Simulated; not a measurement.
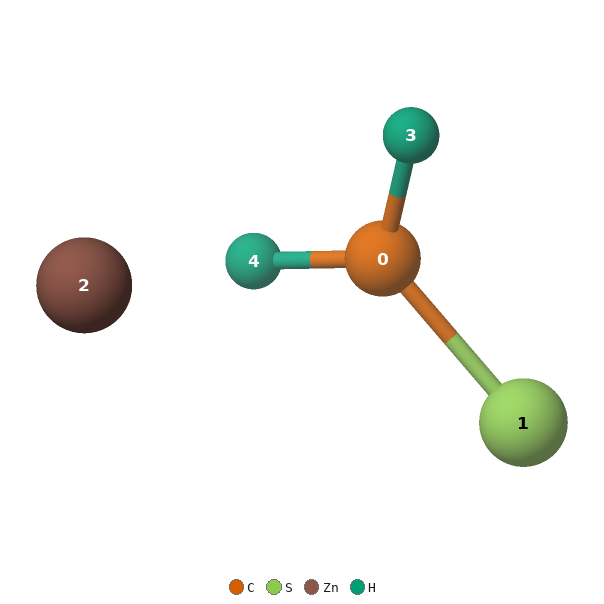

The structure as it stands in the input. Atoms are numbered from 0, in the order of the input.

The calculation was set up as follows.

```yaml
crystal:
  periodic: [false, false, false]
  atoms:
    - {symbol: C, position_ang: [0.437436, -0.205592, 0.426182]}
    - {symbol: S, position_ang: [1.329061, 1.064842, 0.823721]}
    - {symbol: Zn, position_ang: [-1.956884, 0.414967, -1.870693]}
    - {symbol: H, position_ang: [0.714207, -0.879784, -0.385022]}
    - {symbol: H, position_ang: [-0.473920, -0.468133, 0.964413]}
basis:
  gaussian: {orbitals: "6-31G*"}
hamiltonian: {xc: {name: PBE}, dispersion: d3bj}
md: {timestep: 2 fs, n_steps: 20, ensemble: nvt_langevin, temperature: 1500, initial_velocities: maxwell_boltzmann, friction: 0.01, seed: 477}
```

It was started with:

```sh
dft run in.yaml --threads 2 --pin off --events-out ev --progress --plain --max-ram 4352MiB
```

Output (its end):

```
mean field -60299.58437440 eV, -2215.9688532331 hartree, gradient 1.4e-5 eV, S^2 0.000000; 1 other end points of the search recorded, 0 dependent functions left out
the calculation of the forces begins
reference -60299.58440854 eV, -2215.9688544877 hartree; 27, 27 occupied and 47, 47 virtual orbitals, 847 factors
md step    20: t =    40.00 fs  T =   877.9 K  F+E_penalty+E_count = -60299.69702678 eV  E_kin = 0.567416 eV  (30 SCF iters, 5 dispersion substeps)
Total energy: -60299.69706092 eV, -2215.9729943861 hartree
Atom 0 at     0.600297    -0.182714     0.273293 Å, force     0.289547    -0.155776     1.927009 eV/Å
Atom 1 at     1.060631     1.360607     0.580968 Å, force    -0.176517    -0.592893     0.432375 eV/Å
Atom 2 at    -1.824114     0.382219    -1.787727 Å, force     0.113271    -0.045891     0.075571 eV/Å
Atom 3 at     0.465178    -0.467540    -0.715376 Å, force    -0.472697    -0.549486    -2.526892 eV/Å
Atom 4 at     0.442240    -1.100191     0.935423 Å, force     0.246396     1.344047     0.091938 eV/Å
Dipole moment:    -0.094907    -0.306221    -0.095585 e Å
```

The run converged.

Run time: the calculation behind this (5 atoms in its input) needed 16 s on 2 threads of Intel Xeon Platinum 8488C. The host was shared, and the program was a development build.
